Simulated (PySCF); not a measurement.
**C$_{3}$HF$_{5}$NO (SMILES [NH]C(=O)C(F)(F)C(F)(F)F) (doublet): density, localisation and related maps**

Input

```
{"job": {"kind": "epr", "basis": "pcH-1"}, "charge": 0, "multiplicity": 2}
N      1.990741    -0.524706    -0.410958
C      1.127303     0.263460     0.128125
O      1.415067     0.876906     1.155883
C     -0.251261     0.363189    -0.559293
F     -0.579373     1.647616    -0.794230
F     -0.228139    -0.267623    -1.745723
C     -1.347884    -0.281929     0.337871
F     -1.492412     0.396451     1.470332
F     -1.008219    -1.533302     0.650142
F     -2.523574    -0.318128    -0.275928
H      2.903176    -0.619262     0.017816
```

Command:

```sh
OMP_NUM_THREADS=1 python probes_run.py task.json out
```

Geometry: GFN2-xTB.

Method: UKS B3LYP, pcH-1 on C F H N O, non-relativistic, mean-field spin-orbit, GIAO (PySCF).

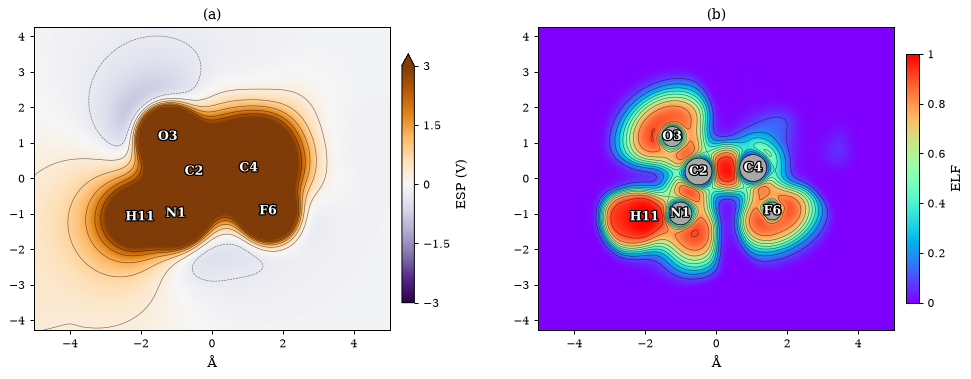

Figure 1. (a) electrostatic potential; (b) ELF on the plane of atoms C2, N1 and H11. Grey discs cover the atomic cores in the ELF map.

Q: Read the bonding off the picture.

A: The plane passes through N, C, O, F and H nuclei.
C–O (1.23 Å): the ELF peaks at about 0.85 between the atoms; a polar covalent bond.
C–N (1.29 Å): the ELF peaks at about 0.90 between the atoms (localised, covalent bonding).
C–F (1.34 Å): the ELF peaks at about 0.85 between the atoms, as expected for a shared but strongly polarised pair.
C–C (1.54 Å): the ELF peaks at about 1 between the atoms; localised, covalent bonding.
N–H (1.01 Å): the ELF climbs to about 1 towards the hydrogen, as it does in any bond to H: a covalent bond by its length.
The ELF also peaks beside N1, F6 and O3, away from the bonds: non-bonding electrons, paired or unpaired.
In this plane, outside the dense part of the molecule, the potential is most negative (−0.8 V) near O3.

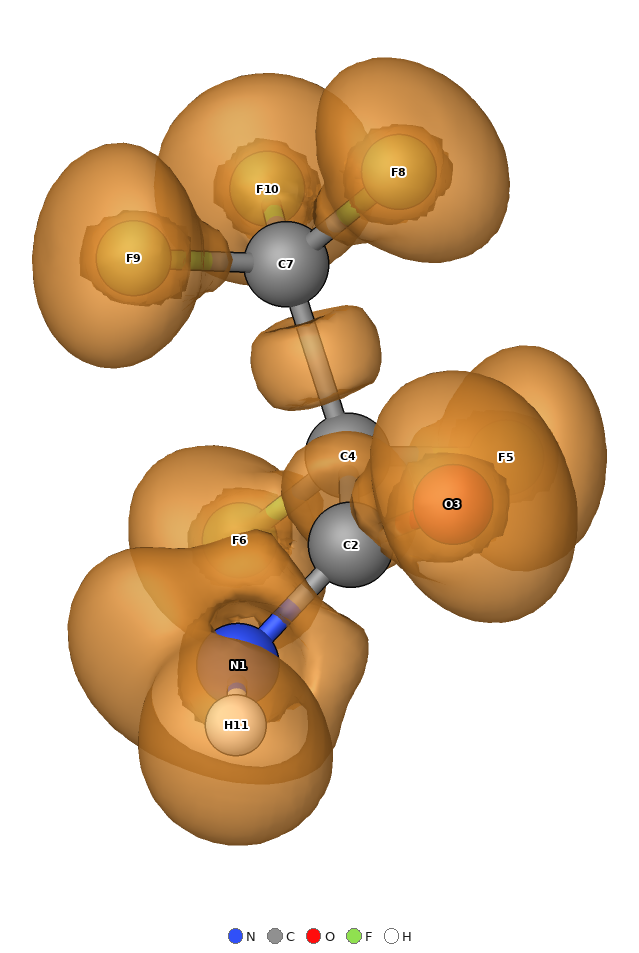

Figure 2. Isosurface of the electron localisation function at 0.75 (orange), seen at an oblique angle. Only the valence region is drawn (cores and ρ < 0.01 e/Å³ removed).

Q: Where are the electrons localised?

A: The surface consists of two regions between bonded C–C atoms (shared pairs), five regions on F in which the atom's valence shell and bonds are merged, one region on O in which the atom's valence shell and bonds are merged and one joined region spread over several atoms (H, N), in which their bonds and any lone pairs are merged.

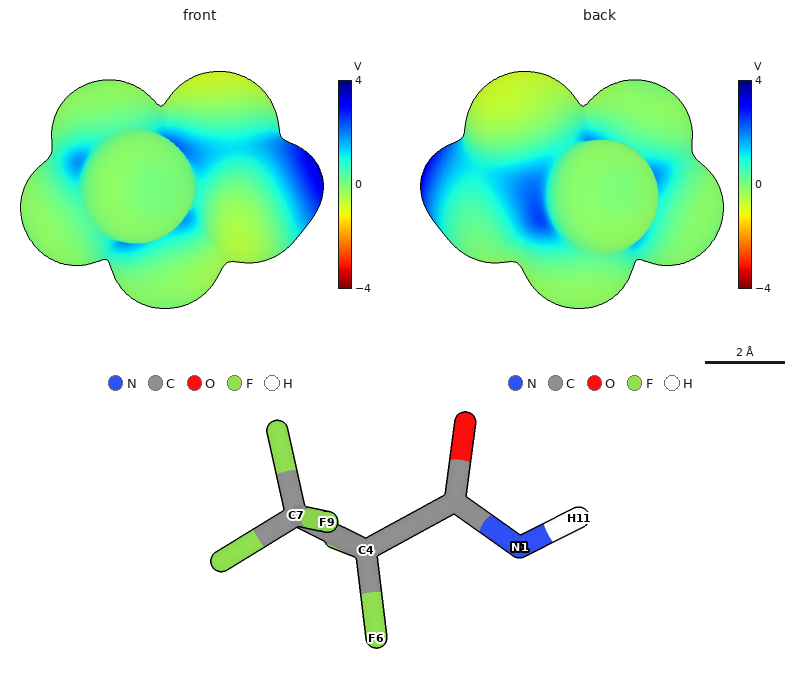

Figure 3. The molecular electrostatic potential painted on the density surface at 0.004 e/bohr³, seen from the front and from behind; red is negative and blue positive. The bare structure is drawn below in the same view.

Q: Where is the surface potential most negative and most positive?

A: The most negative region (about −0.8 V) lies over O3, the most positive (about +3.2 V) over H11.

Run time: the PySCF run behind this (11 atoms in its input) needed 2 min (wall time) on one thread of Arm Neoverse V2, with a peak memory of 0.96 GiB. The host was shared, so the time is rough.
